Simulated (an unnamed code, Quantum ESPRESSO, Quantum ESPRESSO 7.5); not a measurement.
# Pb(111), 4 layers, one monolayer of Li on fcc sites: capacitance across a vacuum gap

How does the Fermi level of Pb(111), 4 layers, one monolayer of Li on fcc sites move as charge is added against a counter-electrode?

Method: plane-wave DFT, PBE, GBRV ultrasoft pseudopotentials (geometry by the unnamed code with PAW datasets; geometry under PBE), in Quantum ESPRESSO 7.5.

## (1) Set-up

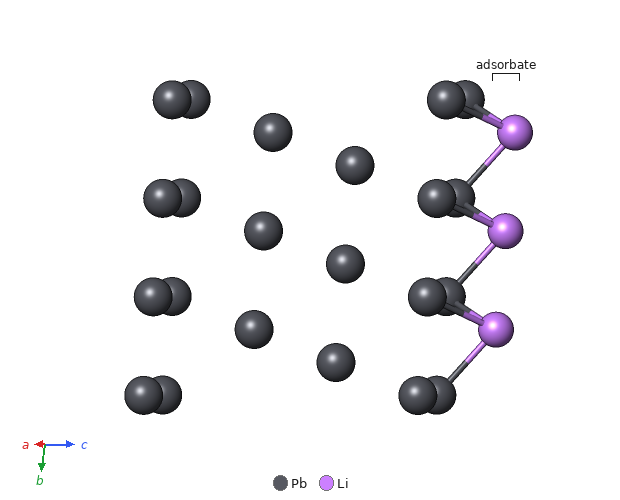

The cell as given, from the side, with the c axis across the page (lead dark grey, lithium purple). 1×3×1 cells are drawn. Bonds to atoms that aren't drawn are left out. Some periodic images of atoms are drawn too.

The cell holds 5 atoms: 4 Pb and 1 Li. Its edges and angles: a = 3.500 Å, b = 3.500 Å, c = 26.574 Å, α = 90.0°, β = 90.0°, γ = 60.0°. It derives from Pb. Vacuum lies along c.

## (2) Geometry from the unnamed code

A relaxation in the unnamed code fixes the structure of this slab for the runs on it.

input.yaml reads:

```yaml
crystal:
  lattice:
    - [3.5001785669, 0.0, 0.0]
    - [1.7500892834, 3.0312435567, 0.0]
    - [0.0, 0.0, 26.5736514975]
  atoms:
    - { symbol: Pb, position: [0.0, 0.0, 0.2935238313] }
    - { symbol: Pb, position: [0.3333333333, 0.3333333333, 0.4010696021] }
    - { symbol: Pb, position: [0.6666666667, 0.6666666667, 0.5086153729] }
    - { symbol: Pb, position: [0.0, 0.0, 0.6161611436] }
    - { symbol: Li, position: [0.3333333333, 0.3333333333, 0.6857927044] }
kpoints:
  mp_grid: { grid: [12, 12, 1] }
hamiltonian:
  xc: pbe
scf:
  occupations: { method: fermi_dirac, width: 0.1 }
  convergence: { dr2_threshold: 1.0e-08 }
efield:
  axis: 3
  dipole_correction: true
  ramp_position: 0.97
  ramp_width: 0.04
relax:
  f_tol: 0.01
  constraints: [{ sites: [0, 1] }]
output:
  write_potential: true
  write_density: true
  volumetric_format: npy
```

Command:

```sh
> dft run input.yaml --threads 4 --pin off --max-ram 8192MiB --backend cpu --events-out ev --progress --plain --runs-dir out
```

Numbers of over 12 decimals in the logs are rounded to 6 here.

Output:

```text
Engine: dft, aarch64-unknown-linux-gnu
Pseudopotentials: kind: paw
Pseudopotential: Pb, paw, valence charge 14, recommended cutoff 420 eV (normal), Pb.paw
Pseudopotential: Li, paw, valence charge 3, recommended cutoff 420 eV (normal), Li.paw
Functional definition: PBE
  parameter kappa = 0.804
  parameter beta = 0.066725
  exchange = pbe_x(kappa = kappa, mu = beta*pi^2/3)
  correlation = pbe_c(beta = beta)
Crystal: 5 atoms, lattice volume = 281.944 Å³
Basis set: ecut = 420 eV, 5471 PW (Γ), exchange–correlation on 48×48×360 points (8 copies of the dense FFT grid, shifted against one another)
Bands: 36, of which v1, the nominal top of the filled ones, is band 30 counted from 1 (29 counted from 0)
Symmetry: 6 space group operations
Space group: P3m1 (ITA 156), of the structure as read, at distance tolerance 6.6e-5 Å
k-points: 19 of 144 (time reversal used)
Non-local potential: Pb, projectors of the file, l = 0: 2, l = 1: 2, l = 2: 2, l = 3: 2
Non-local potential: Li, projectors of the file, l = 0: 3, l = 1: 2, l = 2: 1
PAW form: soft (Blöchl's): semilocal exchange-correlation on the pseudo side does not see the compensation charge
PAW one-centre angular grid: Pb, 590 points (default); XC on 64 Gauss nodes
PAW one-centre angular grid: Li, 110 points (default); XC on 64 Gauss nodes
Initial density: superposition of atomic densities (neutral atoms: chi_scale 0, normalization atom), corrected by the library's trained network
Initial wavefunctions: pseudopotential atomic-orbital guess
Functional: x = pbe(κ = 0.804, μ = 0.219515), c = pbe(β = 0.066725)
SCF iter   1: F=—  HF=-47829.943039 eV  |F-HF|=—  |Δ(HF+E_count)|=         —  Δρ=2.30e-3  dr2=1.35e0  ethr=1.77e-3  p=0.073 e·Å  D=4.71e-2 V/Å  ΔV_dip=-1.25 eV  dr2_dipole=1.09e0  V_vac-E_F(+/−)=2.59/3.84 eV  ⟨swp⟩=8.7  Hψ=3551  notcnv=0
efield: sawtooth ramp at fractional position 0.9700 (set: `efield.ramp_position`, or a place that a band, a saddle search or an elastic batch's reference lends), width 0.0400; the density the first Hamiltonian is built on has a dipole p = 0.073 e·Å; the dipole correction subtracts the counter field D = 4.71e-2 V/Å, which shifts the + side's vacuum level by -1.25 eV against the − side's; the planar-averaged density in the ramp window peaks in size at 2.5e-5 e/Å³
preconditioner: auto → LDOS  [metal: Δε(μ)=0.186 eV  Ē_g=15.471 eV  σ=0.100 eV  W_gap=0.43  n_scr=34 (ndim 8)  ℏωp=16.7 eV  f_vac=0.476  D(μ)=2.19/eV (n_scr^D=10)  β→1.0]
SCF iter   2: F=—  HF=-47829.906146 eV  |F-HF|=—  |Δ(HF+E_count)|=   3.69e-2  Δρ=8.92e-4  dr2=5.31e-2  ethr=1.77e-3  p=0.049 e·Å  D=3.14e-2 V/Å  ΔV_dip=-0.84 eV  dr2_dipole=5.76e-3  V_vac-E_F(+/−)=2.85/3.68 eV  ⟨swp⟩=1.4  Hψ=863  notcnv=0  defer=3
SCF iter   3: F=—  HF=-47829.903306 eV  |F-HF|=—  |Δ(HF+E_count)|=   2.84e-3  Δρ=4.57e-4  dr2=1.06e-2  ethr=9.01e-5  p=0.044 e·Å  D=2.82e-2 V/Å  ΔV_dip=-0.75 eV  dr2_dipole=9.92e-3  V_vac-E_F(+/−)=2.95/3.70 eV  ⟨swp⟩=1.8  Hψ=723  notcnv=0  defer=4
SCF iter   4: F=—  HF=-47829.903021 eV  |F-HF|=—  |Δ(HF+E_count)|=   2.85e-4  Δρ=2.58e-4  dr2=2.47e-3  ethr=1.80e-5  p=0.040 e·Å  D=2.54e-2 V/Å  ΔV_dip=-0.67 eV  dr2_dipole=1.98e-3  V_vac-E_F(+/−)=3.01/3.69 eV  ⟨swp⟩=1.3  Hψ=725  notcnv=0  defer=4
SCF iter   5: F=—  HF=-47829.902896 eV  |F-HF|=—  |Δ(HF+E_count)|=   1.25e-4  Δρ=4.99e-5  dr2=7.25e-5  ethr=4.19e-6  p=0.037 e·Å  D=2.35e-2 V/Å  ΔV_dip=-0.62 eV  dr2_dipole=3.29e-5  V_vac-E_F(+/−)=3.05/3.68 eV  ⟨swp⟩=1.2  Hψ=687  notcnv=0  defer=4
SCF iter   6: F=—  HF=-47829.902896 eV  |F-HF|=—  |Δ(HF+E_count)|=   5.61e-7  Δρ=3.18e-5  dr2=8.84e-6  ethr=1.23e-7  p=0.034 e·Å  D=2.21e-2 V/Å  ΔV_dip=-0.59 eV  dr2_dipole=4.26e-6  V_vac-E_F(+/−)=3.09/3.67 eV  ⟨swp⟩=2.0  Hψ=833  notcnv=0  defer=4
SCF iter   7: F=—  HF=-47829.902925 eV  |F-HF|=—  |Δ(HF+E_count)|=   2.94e-5  Δρ=2.00e-5  dr2=2.54e-6  ethr=1.50e-8  p=0.034 e·Å  D=2.17e-2 V/Å  ΔV_dip=-0.58 eV  dr2_dipole=1.55e-7  V_vac-E_F(+/−)=3.10/3.67 eV  ⟨swp⟩=2.2  Hψ=1242  notcnv=0  defer=4
SCF iter   8: F=—  HF=-47829.902925 eV  |F-HF|=—  |Δ(HF+E_count)|=   1.58e-7  Δρ=3.60e-6  dr2=9.82e-8  ethr=4.30e-9  p=0.034 e·Å  D=2.16e-2 V/Å  ΔV_dip=-0.57 eV  dr2_dipole=1.37e-8  V_vac-E_F(+/−)=3.10/3.67 eV  ⟨swp⟩=2.0  Hψ=1225  notcnv=0  defer=4
SCF iter   9: F=—  HF=-47829.902925 eV  |F-HF|=—  |Δ(HF+E_count)|=   7.50e-8  Δρ=1.56e-6  dr2=1.44e-8  ethr=1.69e-11  p=0.034 e·Å  D=2.16e-2 V/Å  ΔV_dip=-0.57 eV  dr2_dipole=6.14e-10  V_vac-E_F(+/−)=3.10/3.67 eV  ⟨swp⟩=9.9  Hψ=4773  notcnv=0
SCF iter  10: F=-47829.902925 eV  HF=-47829.902925 eV  |F-HF|=2.11e-10  |Δ(HF+E_count)|=   2.19e-9  Δρ=4.50e-7  dr2=1.12e-9  ethr=1.69e-11  p=0.034 e·Å  D=2.16e-2 V/Å  ΔV_dip=-0.57 eV  dr2_dipole=1.66e-10  V_vac-E_F(+/−)=3.10/3.67 eV  ⟨swp⟩=8.9  Hψ=4393  notcnv=0
SCF 1 converged in 10 iterations: F = -47829.902925 eV  dr2 = 1.12e-9
  greatest PAW one-centre occupation: 1.000 electrons in one spin orbital (limit 2), on the Li atom at site 4 (counted from 0), in its partial waves of l = 0
relax step   1: F+E_penalty+E_count = -47829.90292481 eV  Δ(F+E_penalty+E_count) = +0.000e0 eV  max|allowed force component| = 7.202e-1 eV/Å  Δτ_max = 0.0000 Å  (10 SCF iters, accepted)
Initial density: handed on by an earlier stage of this run
Initial wavefunctions: those handed on with the density
iter 1 solved again at ethr=4.75e-4 eV; its pass at ethr=3.10e-3 eV (dr2=2.80e-1 eV) is discarded
SCF iter   1: F=—  HF=-47830.031153 eV  |F-HF|=—  |Δ(HF+E_count)|=         —  Δρ=2.37e-3  dr2=2.22e-1  ethr=4.75e-4  p=0.034 e·Å  D=2.16e-2 V/Å  ΔV_dip=-0.57 eV  dr2_dipole=5.08e-2  V_vac-E_F(+/−)=3.08/3.65 eV  ⟨swp⟩=1.1  Hψ=2663  notcnv=0  defer=3
efield: sawtooth ramp at fractional position 0.9700 (set: `efield.ramp_position`, or a place that a band, a saddle search or an elastic batch's reference lends), width 0.0400; the density the first Hamiltonian is built on has a dipole p = 0.034 e·Å; the dipole correction subtracts the counter field D = 2.16e-2 V/Å, which shifts the + side's vacuum level by -0.57 eV against the − side's; the planar-averaged density in the ramp window peaks in size at 2.4e-6 e/Å³
preconditioner: auto → LDOS  [metal: Δε(μ)=0.105 eV  Ē_g=15.525 eV  σ=0.100 eV  W_gap=0.25  n_scr=34 (ndim 8)  ℏωp=16.7 eV  f_vac=0.465  D(μ)=2.39/eV (n_scr^D=10)  β→1.0]
SCF iter   2: F=—  HF=-47830.013601 eV  |F-HF|=—  |Δ(HF+E_count)|=   1.76e-2  Δρ=1.27e-3  dr2=6.19e-2  ethr=3.76e-4  p=0.030 e·Å  D=1.91e-2 V/Å  ΔV_dip=-0.51 eV  dr2_dipole=3.46e-2  V_vac-E_F(+/−)=3.22/3.72 eV  ⟨swp⟩=2.3  Hψ=860  notcnv=0  defer=3
[...]
SCF iter   7: F=—  HF=-47830.041894 eV  |F-HF|=—  |Δ(HF+E_count)|=   2.84e-5  Δρ=6.94e-6  dr2=2.02e-7  ethr=5.67e-9  p=0.025 e·Å  D=1.62e-2 V/Å  ΔV_dip=-0.43 eV  dr2_dipole=1.21e-7  V_vac-E_F(+/−)=3.28/3.71 eV  ⟨swp⟩=2.0  Hψ=1233  notcnv=0  defer=2
SCF iter   8: F=—  HF=-47830.041894 eV  |F-HF|=—  |Δ(HF+E_count)|=   1.74e-7  Δρ=2.33e-6  dr2=3.03e-8  ethr=1.93e-10  p=0.025 e·Å  D=1.63e-2 V/Å  ΔV_dip=-0.43 eV  dr2_dipole=2.87e-9  V_vac-E_F(+/−)=3.27/3.71 eV  ⟨swp⟩=2.4  Hψ=1246  notcnv=0  defer=2
SCF iter   9: F=-47830.041894 eV  HF=-47830.041894 eV  |F-HF|=4.44e-10  |Δ(HF+E_count)|=   3.17e-9  Δρ=6.36e-7  dr2=2.12e-9  ethr=9.55e-12  p=0.025 e·Å  D=1.63e-2 V/Å  ΔV_dip=-0.43 eV  dr2_dipole=6.27e-11  V_vac-E_F(+/−)=3.27/3.71 eV  ⟨swp⟩=9.3  Hψ=4606  notcnv=0
SCF 3 converged in 9 iterations: F = -47830.041894 eV  dr2 = 2.12e-9
relax step   3: F+E_penalty+E_count = -47830.04189402 eV  Δ(F+E_penalty+E_count) = -2.958e-2 eV  max|allowed force component| = 8.405e-2 eV/Å  Δτ_max = 0.2000 Å  (9 SCF iters, accepted)
[...]
relax step   4: F+E_penalty+E_count = -47830.05181938 eV  Δ(F+E_penalty+E_count) = -9.925e-3 eV  max|allowed force component| = 3.143e-2 eV/Å  Δτ_max = 0.1647 Å  (9 SCF iters, accepted)
SCF iter   1: F=—  HF=-47830.053358 eV  |F-HF|=—  |Δ(HF+E_count)|=         —  Δρ=6.06e-4  dr2=5.57e-3  ethr=1.25e-4  p=0.025 e·Å  D=1.59e-2 V/Å  ΔV_dip=-0.42 eV  dr2_dipole=6.19e-4  V_vac-E_F(+/−)=3.30/3.72 eV  ⟨swp⟩=4.2  Hψ=1656  notcnv=0  defer=3
efield: sawtooth ramp at fractional position 0.9700 (set: `efield.ramp_position`, or a place that a band, a saddle search or an elastic batch's reference lends), width 0.0400; the density the first Hamiltonian is built on has a dipole p = 0.025 e·Å; the dipole correction subtracts the counter field D = 1.59e-2 V/Å, which shifts the + side's vacuum level by -0.42 eV against the − side's; the planar-averaged density in the ramp window peaks in size at 3.9e-6 e/Å³
preconditioner: auto → LDOS  [metal: Δε(μ)=0.088 eV  Ē_g=15.470 eV  σ=0.100 eV  W_gap=0.21  n_scr=34 (ndim 8)  ℏωp=16.7 eV  f_vac=0.448  D(μ)=2.48/eV (n_scr^D=10)  β→1.0]
SCF iter   2: F=—  HF=-47830.052940 eV  |F-HF|=—  |Δ(HF+E_count)|=   4.18e-4  Δρ=3.43e-4  dr2=8.27e-3  ethr=9.44e-6  p=0.025 e·Å  D=1.63e-2 V/Å  ΔV_dip=-0.43 eV  dr2_dipole=5.62e-3  V_vac-E_F(+/−)=3.30/3.73 eV  ⟨swp⟩=2.1  Hψ=1041  notcnv=0  defer=4
SCF iter   3: F=—  HF=-47830.052677 eV  |F-HF|=—  |Δ(HF+E_count)|=   2.64e-4  Δρ=1.02e-4  dr2=1.37e-3  ethr=9.44e-6  p=0.025 e·Å  D=1.60e-2 V/Å  ΔV_dip=-0.43 eV  dr2_dipole=9.87e-4  V_vac-E_F(+/−)=3.30/3.73 eV  ⟨swp⟩=1.0  Hψ=677  notcnv=0  defer=4
SCF iter   4: F=—  HF=-47830.052658 eV  |F-HF|=—  |Δ(HF+E_count)|=   1.91e-5  Δρ=9.82e-5  dr2=5.30e-5  ethr=2.31e-6  p=0.025 e·Å  D=1.58e-2 V/Å  ΔV_dip=-0.42 eV  dr2_dipole=2.30e-5  V_vac-E_F(+/−)=3.30/3.72 eV  ⟨swp⟩=1.0  Hψ=677  notcnv=0  defer=4
SCF iter   5: F=—  HF=-47830.052623 eV  |F-HF|=—  |Δ(HF+E_count)|=   3.46e-5  Δρ=1.24e-5  dr2=5.42e-6  ethr=8.99e-8  p=0.025 e·Å  D=1.59e-2 V/Å  ΔV_dip=-0.42 eV  dr2_dipole=4.48e-6  V_vac-E_F(+/−)=3.30/3.72 eV  ⟨swp⟩=2.1  Hψ=1018  notcnv=0  defer=4
SCF iter   6: F=—  HF=-47830.052659 eV  |F-HF|=—  |Δ(HF+E_count)|=   3.59e-5  Δρ=9.55e-6  dr2=9.12e-7  ethr=9.19e-9  p=0.025 e·Å  D=1.61e-2 V/Å  ΔV_dip=-0.43 eV  dr2_dipole=2.33e-8  V_vac-E_F(+/−)=3.29/3.72 eV  ⟨swp⟩=2.0  Hψ=928  notcnv=0  defer=3
SCF iter   7: F=—  HF=-47830.052659 eV  |F-HF|=—  |Δ(HF+E_count)|=   1.04e-8  Δρ=4.66e-6  dr2=3.74e-7  ethr=1.55e-9  p=0.025 e·Å  D=1.61e-2 V/Å  ΔV_dip=-0.43 eV  dr2_dipole=1.55e-7  V_vac-E_F(+/−)=3.29/3.72 eV  ⟨swp⟩=2.1  Hψ=1227  notcnv=0  defer=3
SCF iter   8: F=—  HF=-47830.052659 eV  |F-HF|=—  |Δ(HF+E_count)|=   2.62e-8  Δρ=8.83e-7  dr2=1.51e-8  ethr=6.34e-10  p=0.025 e·Å  D=1.61e-2 V/Å  ΔV_dip=-0.43 eV  dr2_dipole=7.23e-9  V_vac-E_F(+/−)=3.29/3.72 eV  ⟨swp⟩=2.3  Hψ=1201  notcnv=0  defer=3
SCF iter   9: F=-47830.052659 eV  HF=-47830.052659 eV  |F-HF|=2.73e-9  |Δ(HF+E_count)|=  4.37e-10  Δρ=3.32e-7  dr2=2.19e-9  ethr=1.69e-11  p=0.025 e·Å  D=1.61e-2 V/Å  ΔV_dip=-0.43 eV  dr2_dipole=1.95e-9  V_vac-E_F(+/−)=3.29/3.72 eV  ⟨swp⟩=8.9  Hψ=4286  notcnv=0
SCF 5 converged in 9 iterations: F = -47830.052659 eV  dr2 = 2.19e-9
relax step   5: F+E_penalty+E_count = -47830.05265908 eV  Δ(F+E_penalty+E_count) = -8.397e-4 eV  max|allowed force component| = 5.286e-3 eV/Å  Δτ_max = 0.0534 Å  (9 SCF iters, accepted)
NSCF: frozen V_eff on 19 k-points
the band table was solved once a step of the walk had ended and its energy, with any forces and stress, was formed, with the checks that follow a solve (3243 applications of the Hamiltonian). They found nothing against the state; the energy, forces and stress were not computed again (output.eigenvalues in the input reference)
WARN: The output density's exchange-correlation potential varies sharply where the density is thin. Do not read a vacuum level from v_tot or v_xc, or from such a field of the output density. On a cell that repeats whose density bears no net charge and no dipole along the vacuum's axis use v_es (v_loc + v_h of the components); under efield.dipole_correction with no amplitude use v_es + v_field, which holds any externa [...]
SCF converged after 9 iterations
Free energy (F): -47830.052659 eV
Harris-Foulkes:  -47830.052659 eV  (|F-HF|=2.73e-9)
Internal energy: -47829.966835 eV  (E = F + TS)
E sigma→0 (E₀):  -47830.009747 eV
Entropy (-TS):   -0.085824 eV (-17.165 meV/atom)
Fermi energy:    3.108011 eV
Dipole field:    D = 0.016182 V/Å  (p = 0.025213 e·Å, saw-weighted, corrected)
Work function:   Φ+ = 3.2896 eV   Φ− = 3.7196 eV
Levels:          The Fermi level and band energies are counted from a zero that moves with the ramp; work functions are not
--- Per-component energies (eV) ---
  E_band       = -671.940110
  E_kinetic    = 1175.456812
  E_local      = -42532.561135  (includes V_loc(G=0)·N_el)
  E_nonlocal   = 1364.759388
  E_hartree    = 20606.845474
  E_xc         = -891.942067
  E_vxc        = -541.308607  (∫ρ·V_xc dr)
  E_paw        = -41643.696457  (= ΣΔE_a)
  E_vpaw       = -1352.458921  (= ΣTr[D̂ρ^β])
  E_aug_tail   = 0.000206  (compensation charges beyond the density's cutoff)
  E_efield     = 0.000204  (sawtooth field / dipole correction)
  E_vefield    = 0.486853  (∫n·V_field dr)
  E_ewald      = 14091.170739
  E_smearing   = -0.085824  (= −TS)
  E_closure    = -0.000000  (closes the sum)
  Σ components = -47830.052659   (vs F -47830.052659, Δ=0.00e0)
--- Forces (eV/Å), atoms counted from 1 ---
  atom   1  Pb     0.00000000     0.00000000     0.05953143
  atom   2  Pb     0.00000000    -0.00000000    -0.05917765
  atom   3  Pb     0.00000000     0.00000000     0.00044432
  atom   4  Pb    -0.00000000    -0.00000000    -0.00528616
  atom   5  Li     0.00000000     0.00000000     0.00448708
  max |Σ_I F_I| component: 9.81e-7 eV/Å
--- Band table (eV; the first three rows and the last of 19) ---
  k-point 0: bands = [... 26 lower, 0.8946, 2.5149, 3.9764, 5.7969, 6.4665, 6.8650, 8.1256, 8.7742, ... 2 higher]
  k-point 1: bands = [... 26 lower, 1.0006, 2.6142, 4.0622, 5.8839, 6.5564, 6.9493, 7.6319, 7.9685, ... 2 higher]
  k-point 2: bands = [... 26 lower, 1.3045, 2.8942, 4.2260, 5.4921, 5.6860, 6.2262, 6.6961, 6.8854, ... 2 higher]
  k-point 18: bands = [... 26 lower, 0.8427, 0.9630, 1.5015, 1.5679, 2.0180, 2.4981, 2.6427, 4.2214, ... 2 higher]
--- Relaxed structure (5 steps of the walk, 5 accepted, 0 SCFs on fresh bases) ---
  F+E_penalty+E_count = -47830.05265908 eV   max|allowed force component| = 5.286e-3 eV/Å
  atoms:
    - { symbol: Pb, position: [-1.4802973661453342e-17, -1.4802973661453342e-17, 0.2935238313] }
    - { symbol: Pb, position: [0.333333, 0.333333, 0.4010696021] }
    - { symbol: Pb, position: [0.666667, 0.666667, 0.514368] }
    - { symbol: Pb, position: [-1.4802973661453336e-17, -1.4802973661453345e-17, 0.623337] }
    - { symbol: Li, position: [0.333333, 0.333333, 0.708854] }
```

The job ended after 24 s (4 threads of Arm Neoverse V1, shared host; peak memory 0.61 GiB; 92 s of CPU time).

Step by step:

| step | energy less that of the first step (eV) | largest force component (eV/Å) |
| --- | --- | --- |
| 1 | 0.0000 | 0.7202 |
| 2 | -0.1094 | 0.1646 |
| 3 | -0.1390 | 0.0841 |
| 4 | -0.1489 | 0.0314 |
| 5 | -0.1497 | 0.0053 |

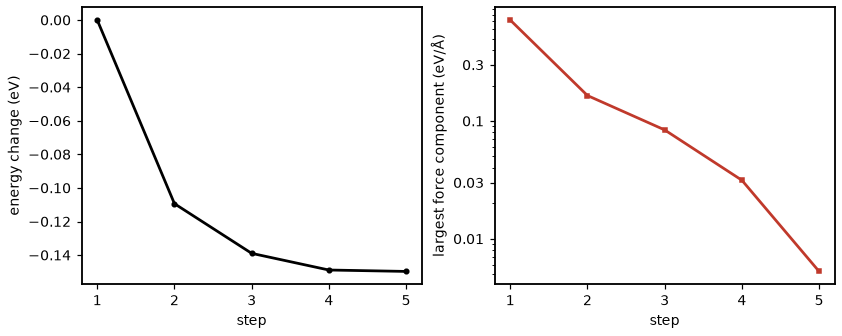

Energy and largest force along the relaxation.

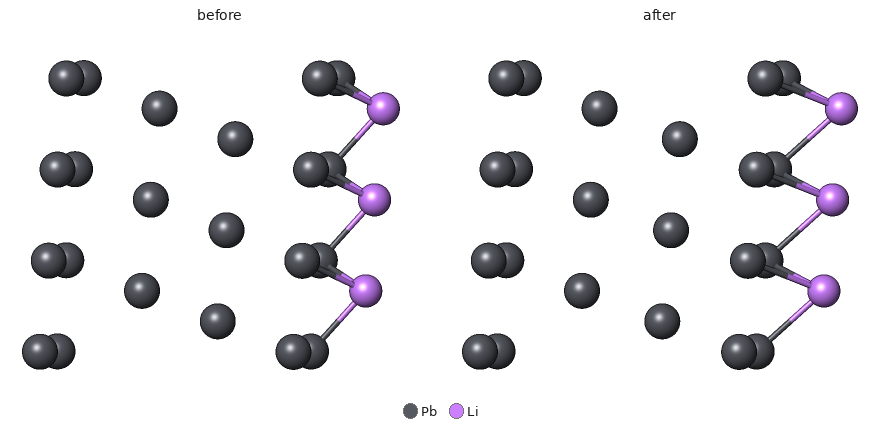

Before and after, at one scale. Bonds to atoms that aren't drawn are left out.

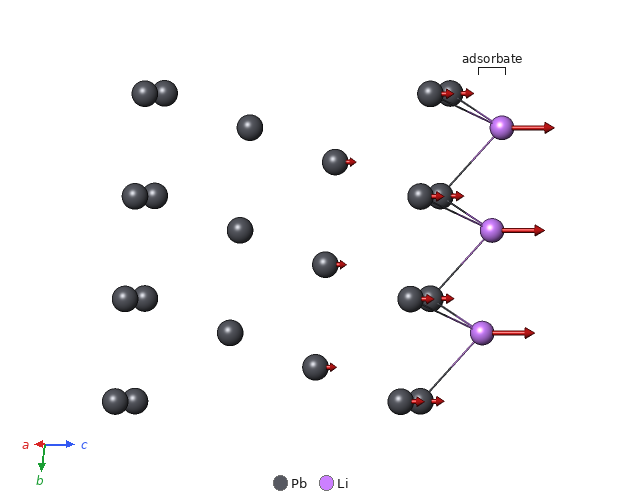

Displacements in the relaxation, exaggerated; the longest in the cell stands for 0.61 Å. Bonds to atoms that aren't drawn are left out. 1×3×1 cells are drawn. Some periodic images of atoms are drawn too.

The atoms that moved most (Å):

| atom | dx | dy | dz | length |
| --- | --- | --- | --- | --- |
| Li5 | 0.000 | 0.000 | 0.613 | 0.613 |
| Pb4 | 0.000 | 0.000 | 0.191 | 0.191 |
| Pb3 | 0.000 | 0.000 | 0.153 | 0.153 |

Final coordinates:

```cif
data_structure
_symmetry_space_group_name_H-M 'P 1'
_symmetry_Int_Tables_number 1
_cell_length_a 3.5002
_cell_length_b 3.5002
_cell_length_c 26.5737
_cell_angle_alpha 90.000
_cell_angle_beta 90.000
_cell_angle_gamma 60.000
_cell_volume 281.94
loop_
_atom_site_label
_atom_site_type_symbol
_atom_site_fract_x
_atom_site_fract_y
_atom_site_fract_z
_atom_site_occupancy
Pb1 Pb 0.00000 0.00000 0.29352 1
Pb2 Pb 0.33333 0.33333 0.40107 1
Pb3 Pb 0.66667 0.66667 0.51437 1
Pb4 Pb 0.00000 0.00000 0.62334 1
Li5 Li 0.33333 0.33333 0.70885 1
```

The relaxation lowers the energy by 30 meV an atom. Held were the atoms numbered 1 and 2; the forces quoted are those on the free ones.

Numbers from this step:

```
free energy                     : -47830.0527 eV
energy at zero smearing         : -47830.0097 eV
smearing term TS                : 0.08582 eV
Fermi energy                    : 3.108 eV
symmetry operations             : 6
work function of the upper face : 3.290 eV
work function of the lower face : 3.720 eV
dipole along the normal         : 0.02521 e·Å
```

[end of part 1 of 5]

[Logs are printed without paths, hosts, clocks, repeated set-up lines and the standing remarks that a program may print on its own settings, such as how far it seeks lower states.]

[Hosts, paths, dates, database ids (printed as entryN), source tags and the programs' standing remarks are cut or masked in the printed files.]

[Maps of the electrostatic potential energy from the unnamed code leave out the sawtooth potential of an applied field or a dipole correction, so their vacuum need not be flat; planar profiles and work functions include it.]
